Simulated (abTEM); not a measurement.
# How AlFe₃C diffracts electrons along [001]

AlFe₃C (space group Pm3̄m, No. 221), a = 3.765 Å. A parallel beam of 300 keV electrons enters along [001]; the intensities behind ever thicker crystals come from a multislice simulation (abTEM) with the atoms at rest. Each diffracted beam stands for itself alone; its equivalents by symmetry are as strong.

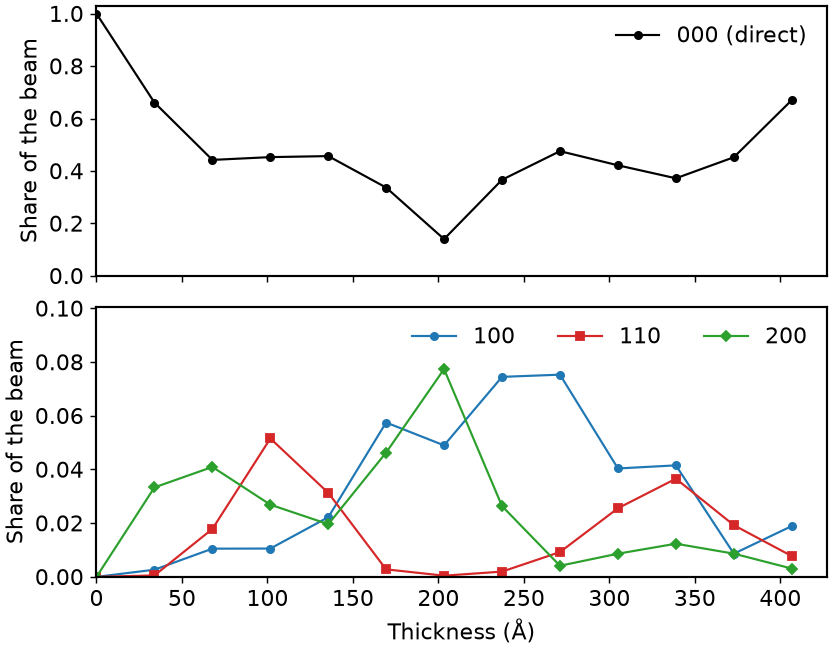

The direct beam weakens to 14 % at 203 Å and stands at 67 % at 407 Å. The strongest diffracted beam, 200, reaches 7.7 % at 203 Å. The potential includes the change by bonding. With free atoms instead, the largest difference among the thicknesses shown is on 000 at 271 Å: 34.1 instead of 47.6 %. The points lie 34 Å apart, so quicker swings would not show. Whether AlFe₃C takes this structure at room conditions isn't tested here.

The run (abTEM, diffraction pattern, AlFe3C) took 6.2 s on 1 thread of AMD EPYC 9R14 (Zen 4), shared host.
